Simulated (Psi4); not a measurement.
Run report: C2H7OSi, single-point calculation

The run: single-point calculation of C2H7OSi, multiplicity 2. Method and program: PBE0/def2-SVP, UKS, dispersion D4 (Psi4 1.11).

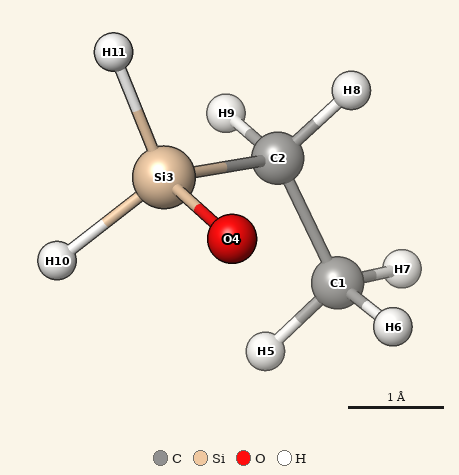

The structure (ball-and-stick view, seen at a tilt; atoms are numbered from 1 in the order of the input). Bond lengths as drawn: C–C 1.53 Å, C–H 1.09 to 1.10 Å, C–Si 1.87 Å, H–Si 1.48 to 1.49 Å and O–Si 1.65 Å.

**Key numbers**

- outcome: converged
- total energy: −444.587789 hartree
- dispersion energy: −0.005945 hartree
- basis functions: 95
- ⟨S²⟩: 0.754
- dipole moment: 1.94 D
- hardware: 1 thread of Intel Xeon @ 2.50GHz (Skylake/Cascade Lake), 96 GiB of memory available, shared host
- wall time: 37 s
- peak memory: 0.79 GiB

**Input file (run.py)**
```python
import psi4

psi4.set_memory('1600 MB')
psi4.set_num_threads(1)
psi4.set_output_file('c2h7osi.out', False)

mol = psi4.geometry("""
0 2
C     -1.462000    -0.315100    -0.130400
C     -0.193100    -0.595200     0.670600
Si     1.348100     0.138200    -0.088600
O      1.258000     1.782700    -0.229600
H     -1.384700    -0.701300    -1.150800
H     -1.659100     0.758300    -0.198700
H     -2.341400    -0.775300     0.326800
H     -0.292100    -0.210900     1.691700
H     -0.031100    -1.675800     0.767200
H      1.555800    -0.473500    -1.435500
H      2.530600    -0.124900     0.769100
symmetry c1
""")

options = {'reference': 'uks'}
psi4.set_options(options)

E, wfn = psi4.energy("pbe0-d4/def2-SVP", return_wfn=True)
print('E =', round(E, 9))
```

Command:
```bash
python run.py
```

**The program's output**
```
Psi4 1.11 release

   => Loading Basis Set <=

    Name: DEF2-SVP
    Role: ORBITAL
    Keyword: BASIS

   => PBE0-D4(BJ,EEQ)ATM: Empirical Dispersion <=

        a1 =       0.400856
        a2 =       5.029288
       alp =      16.000000
        s6 =       1.000000
        s8 =       1.200655
        s9 =       1.000000
        ga =       3.000000
        gc =       2.000000
        wf =       6.000000

         ---------------------------------------------------------
                                   SCF
                              UKS Reference
                        1 Threads,   1525 MiB Core
         ---------------------------------------------------------

  ==> Geometry <==

    Molecular point group: c1
    Full point group: C1

    Geometry (in Angstrom), charge = 0, multiplicity = 2:

       Center              X                  Y                   Z               Mass
    ------------   -----------------  -----------------  -----------------  -----------------
         C           -1.946380168053    -0.558060161483    -0.145155238549    12.000000000000
         C           -0.677480168053    -0.838160161483     0.655844761451    12.000000000000
         SI           0.863719831947    -0.104760161483    -0.103355238549    27.976926534650
         O            0.773619831947     1.539739838517    -0.244355238549    15.994914619570
         H           -1.869080168053    -0.944260161483    -1.165555238549     1.007825032230
         H           -2.143480168053     0.515339838517    -0.213455238549     1.007825032230
         H           -2.825780168053    -1.018260161483     0.312044761451     1.007825032230
         H           -0.776480168053    -0.453860161483     1.676944761451     1.007825032230
         H           -0.515480168053    -1.918760161483     0.752444761451     1.007825032230
         H            1.071419831947    -0.716460161483    -1.450255238549     1.007825032230
         H            2.046219831947    -0.367860161483     0.754344761451     1.007825032230

  Running in c1 symmetry.

  Rotational constants: A =      0.35617  B =      0.12133  C =      0.10256 [cm^-1]
  Rotational constants: A =  10677.74322  B =   3637.38069  C =   3074.62037 [MHz]
  Nuclear repulsion =  165.767497904663458

  Charge       = 0
  Multiplicity = 2
  Electrons    = 41
  Nalpha       = 21
  Nbeta        = 20

  ==> Algorithm <==

  SCF Algorithm Type is DF.
  DIIS enabled.
  MOM disabled.
  Fractional occupation disabled.
  Guess Type is SAD.
  Energy threshold   = 1.00e-06
  Density threshold  = 1.00e-06
  Integral threshold = 1.00e-12

  ==> Primary Basis <==

  Basis Set: DEF2-SVP
    Blend: DEF2-SVP
    Number of shells: 47
    Number of basis functions: 95
    Number of Cartesian functions: 99
    Spherical Harmonics?: true
    Max angular momentum: 2

  ==> DFT Potential <==

   => LibXC <=

    Version 7.1.2

   => Composite Functional: PBE0-D4BJEEQATM <=

    PBE0-d4bjeeqatm Hyb-GGA Exchange-Correlation Functional

    Deriv               =              1
    GGA                 =           TRUE
    Meta                =          FALSE

    Exchange Hybrid     =           TRUE
    MP2 Hybrid          =          FALSE

   => Exchange Functionals <=

    0.7500   Perdew, Burke & Ernzerhof

   => Exact (HF) Exchange <=

    0.2500               HF

   => Correlation Functionals <=

    1.0000   Perdew, Burke & Ernzerhof

   => LibXC Density Thresholds  <==

    XC_HYB_GGA_XC_PBEH:  1.00E-15

   => Molecular Quadrature <=

    Radial Scheme          =       TREUTLER
    Pruning Scheme         =           NONE
    Nuclear Scheme         =       TREUTLER

    Blocking Scheme        =         OCTREE
    BS radius alpha        =              1
    Pruning alpha          =              1
    Radial Points          =             75
    Spherical Points       =            302
    Total Points           =         236162
    Total Blocks           =           1806
    Max Points             =            256
    Max Functions          =             93
    Weights Tolerance      =       1.00E-15

   => Loading Basis Set <=

    Name: (DEF2-SVP AUX)
    Role: JKFIT
    Keyword: DF_BASIS_SCF

  ==> Integral Setup <==

  DFHelper Memory: AOs need 0.035 GiB; user supplied 0.599 GiB.
  SCF_SUBTYPE=INCORE selected. In-core MEM_DF algorithm will be used.
  Using in-core AOs.

  ==> MemDFJK: Density-Fitted J/K Matrices <==

    J tasked:                   Yes
    K tasked:                   Yes
    wK tasked:                   No
    Memory [MiB]:               613
    Algorithm:                 Core
    Schwarz Cutoff:           1E-12
    Mask sparsity (%):       1.5291
    Fitting Condition:        1E-10

   => Auxiliary Basis Set <=

  Basis Set: (DEF2-SVP AUX)
    Blend: DEF2-UNIVERSAL-JKFIT
    Number of shells: 155
    Number of basis functions: 481
    Number of Cartesian functions: 566
    Spherical Harmonics?: true
    Max angular momentum: 4

  Cached 100.0% of DFT collocation blocks in 0.519 [GiB].

  Minimum eigenvalue in the overlap matrix is 4.1518617816E-03.
  Reciprocal condition number of the overlap matrix is 6.8950580281E-04.
    Using symmetric orthogonalization.

  ==> Pre-Iterations <==

  SCF Guess: Superposition of Atomic Densities via on-the-fly atomic UHF (no occupation information).

   -------------------------
    Irrep   Nso     Nmo
   -------------------------
     A         95      95
   -------------------------
    Total      95      95
   -------------------------

  ==> Iterations <==

                           Total Energy        Delta E     RMS |[F,P]|

   @DF-UKS iter SAD:  -443.89175117281820   -4.43892e+02   0.00000e+00
   @DF-UKS iter   1:  -444.16335437985271   -2.71603e-01   9.23608e-03 ADIIS/DIIS
   @DF-UKS iter   2:  -443.38234611669264    7.81008e-01   1.60834e-02 ADIIS/DIIS
   @DF-UKS iter   3:  -444.54645390850038   -1.16411e+00   2.60996e-03 ADIIS/DIIS
   @DF-UKS iter   4:  -444.57173870007637   -2.52848e-02   1.85084e-03 ADIIS/DIIS
   @DF-UKS iter   5:  -444.58645381788767   -1.47151e-02   3.91787e-04 ADIIS/DIIS
   @DF-UKS iter   6:  -444.58746698769784   -1.01317e-03   1.36893e-04 ADIIS/DIIS
   @DF-UKS iter   7:  -444.58762131425340   -1.54327e-04   4.90058e-05 DIIS
   @DF-UKS iter   8:  -444.58763710185525   -1.57876e-05   1.48314e-05 DIIS
   @DF-UKS iter   9:  -444.58764175495782   -4.65310e-06   8.08384e-06 DIIS
   @DF-UKS iter  10:  -444.58764454584303   -2.79089e-06   6.32507e-06 DIIS
   @DF-UKS iter  11:  -444.58764719858499   -2.65274e-06   6.02133e-06 DIIS
   @DF-UKS iter  12:  -444.58765099577471   -3.79719e-06   5.94936e-06 DIIS
   @DF-UKS iter  13:  -444.58766121293280   -1.02172e-05   5.80255e-06 DIIS
   @DF-UKS iter  14:  -444.58770846754345   -4.72546e-05   7.73554e-06 DIIS
   @DF-UKS iter  15:  -444.58770091585023    7.55169e-06   6.43412e-06 DIIS
   @DF-UKS iter  16:  -444.58771670492439   -1.57891e-05   1.01473e-05 DIIS
   @DF-UKS iter  17:  -444.58771807148435   -1.36656e-06   9.51408e-06 DIIS
   @DF-UKS iter  18:  -444.58775659978454   -3.85283e-05   1.27175e-05 DIIS
   @DF-UKS iter  19:  -444.58776657529734   -9.97551e-06   3.86222e-06 DIIS
   @DF-UKS iter  20:  -444.58778208785702   -1.55126e-05   1.59853e-05 DIIS
   @DF-UKS iter  21:  -444.58778204794891    3.99081e-08   1.72413e-05 DIIS
   @DF-UKS iter  22:  -444.58778535336211   -3.30541e-06   2.00237e-05 DIIS
   @DF-UKS iter  23:  -444.58778650968549   -1.15632e-06   1.63514e-05 DIIS
   @DF-UKS iter  24:  -444.58778732579117   -8.16106e-07   6.81378e-06 DIIS
   @DF-UKS iter  25:  -444.58778789620226   -5.70411e-07   1.16250e-05 DIIS
   @DF-UKS iter  26:  -444.58778875889624   -8.62694e-07   5.55456e-06 DIIS
   @DF-UKS iter  27:  -444.58778894351968   -1.84623e-07   3.03061e-06 DIIS
   @DF-UKS iter  28:  -444.58778901531070   -7.17910e-08   7.41421e-07 DIIS
  Energy and wave function converged.

  ==> Post-Iterations <==

   Electrons on quadrature grid:
      Nalpha   =   21.0000003326 ; deviation = 3.326e-07
      Nbeta    =   20.0000034380 ; deviation = 3.438e-06
      Ntotal   =   41.0000037706 ; deviation = 3.771e-06

   @Spin Contamination Metric:   4.044299346E-03
   @S^2 Expected:                7.500000000E-01
   @S^2 Observed:                7.540442993E-01
   @S   Expected:                5.000000000E-01
   @S   Observed:                5.000000000E-01

    Orbital Energies [Eh]
    ---------------------

    Alpha Occupied:

       1A    -66.255743     2A    -19.253783     3A    -10.234864
       4A    -10.230363     5A     -5.348275     6A     -3.686957
       7A     -3.684947     8A     -3.683895     9A     -0.999955
      10A     -0.781835    11A     -0.642223    12A     -0.530380
      13A     -0.467368    14A     -0.458600    15A     -0.429978
      16A     -0.406634    17A     -0.394980    18A     -0.371261
      19A     -0.364721    20A     -0.344968    21A     -0.304847

    Alpha Virtual:

      22A      0.042195    23A      0.062171    24A      0.091896
      25A      0.107243    26A      0.117927    27A      0.122600
      28A      0.135477    29A      0.161173    30A      0.163925
      31A      0.211047    32A      0.261048    33A      0.325167
      34A      0.386725    35A      0.398218    36A      0.422837
      37A      0.459528    38A      0.493110    39A      0.501247
      40A      0.521353    41A      0.542621    42A      0.571715
      43A      0.628902    44A      0.674396    45A      0.678614
      46A      0.683130    47A      0.695760    48A      0.702338
      49A      0.743966    50A      0.747895    51A      0.782566
      52A      0.854350    53A      0.872475    54A      0.919072
      55A      1.008089    56A      1.044971    57A      1.058929
      58A      1.065596    59A      1.172165    60A      1.231432
      61A      1.292414    62A      1.367815    63A      1.497403
      64A      1.516873    65A      1.549151    66A      1.596421
      67A      1.642406    68A      1.706174    69A      1.749026
      70A      1.758049    71A      1.805013    72A      1.809406
      73A      1.852042    74A      1.880989    75A      1.896642
      76A      1.959709    77A      2.048917    78A      2.087403
      79A      2.185525    80A      2.224731    81A      2.256004
      82A      2.391298    83A      2.453423    84A      2.528935
      85A      2.571179    86A      2.590887    87A      2.596197
      88A      2.702513    89A      2.737978    90A      2.757818
      91A      2.868640    92A      2.956920    93A      2.999057
      94A      3.043625    95A      3.130795

    Beta Occupied:

       1A    -66.256087     2A    -19.229371     3A    -10.234869
       4A    -10.230249     5A     -5.348729     6A     -3.687546
       7A     -3.685544     8A     -3.684275     9A     -0.929137
      10A     -0.781225    11A     -0.641358    12A     -0.521490
      13A     -0.466346    14A     -0.442748    15A     -0.401157
      16A     -0.384634    17A     -0.367236    18A     -0.360267
      19A     -0.349794    20A     -0.294407

    Beta Virtual:

      21A     -0.162050    22A      0.046219    23A      0.064615
      24A      0.095510    25A      0.114130    26A      0.118948
      27A      0.123729    28A      0.140834    29A      0.161807
      30A      0.168647    31A      0.213668    32A      0.263853
      33A      0.328328    34A      0.388168    35A      0.401771
      36A      0.427884    37A      0.462281    38A      0.498926
      39A      0.502516    40A      0.521442    41A      0.544546
      42A      0.575591    43A      0.630818    44A      0.674603
      45A      0.679039    46A      0.684354    47A      0.695895
      48A      0.702762    49A      0.744629    50A      0.750259
      51A      0.788031    52A      0.861328    53A      0.878303
      54A      0.921193    55A      1.013481    56A      1.072509
      57A      1.073661    58A      1.129501    59A      1.174620
      60A      1.233194    61A      1.318017    62A      1.370113
      63A      1.502911    64A      1.526846    65A      1.549478
      66A      1.601635    67A      1.651607    68A      1.712714
      69A      1.749992    70A      1.758340    71A      1.805161
      72A      1.810477    73A      1.852447    74A      1.881287
      75A      1.896977    76A      1.960439    77A      2.054089
      78A      2.090080    79A      2.194026    80A      2.225486
      81A      2.256645    82A      2.391840    83A      2.454334
      84A      2.529595    85A      2.576310    86A      2.668513
      87A      2.678387    88A      2.743769    89A      2.762815
      90A      2.778594    91A      2.869085    92A      2.957473
      93A      2.999486    94A      3.044186    95A      3.163810

    Final Occupation by Irrep:
              A
    DOCC [    20 ]
    SOCC [     1 ]
    NA   [    21 ]
    NB   [    20 ]

  @DF-UKS Final Energy:  -444.58778901531070

   => Energetics <=

    Nuclear Repulsion Energy =            165.7674979046634576
    One-Electron Energy =                -940.5614141346967472
    Two-Electron Energy =                 362.5048249328388579
    DFT Exchange-Correlation Energy =     -32.2927531142909388
    Empirical Dispersion Energy =          -0.0059446038253235
    VV10 Nonlocal Energy =                  0.0000000000000000
    Total Energy =                       -444.5877890153107046

  UHF NO Occupations:
  HONO-2 :   19  A 1.9994470
  HONO-1 :   20  A 1.9989873
  HONO-0 :   21  A 1.0000000
  LUNO+0 :   22  A 0.0010127
  LUNO+1 :   23  A 0.0005530
  LUNO+2 :   24  A 0.0002508
  LUNO+3 :   25  A 0.0001655

Computation Completed

Properties will be evaluated at   0.000000,   0.000000,   0.000000 [a0]

Properties computed using the SCF density matrix

 Multipole Moments:

 ------------------------------------------------------------------------------------
     Multipole            Electronic (a.u.)      Nuclear  (a.u.)        Total (a.u.)
 ------------------------------------------------------------------------------------

 L = 1.  Multiply by 2.5417464519 to convert [e a0] to [Debye]
 Dipole X            :          4.4682666           -4.6766694           -0.2084029
 Dipole Y            :          3.8899257           -4.5923494           -0.7024237
 Dipole Z            :         -0.4128667            0.6214085            0.2085418
 Magnitude           :                                                    0.7617877

 ------------------------------------------------------------------------------------

	total time  =         35 seconds =       0.58 minutes
```
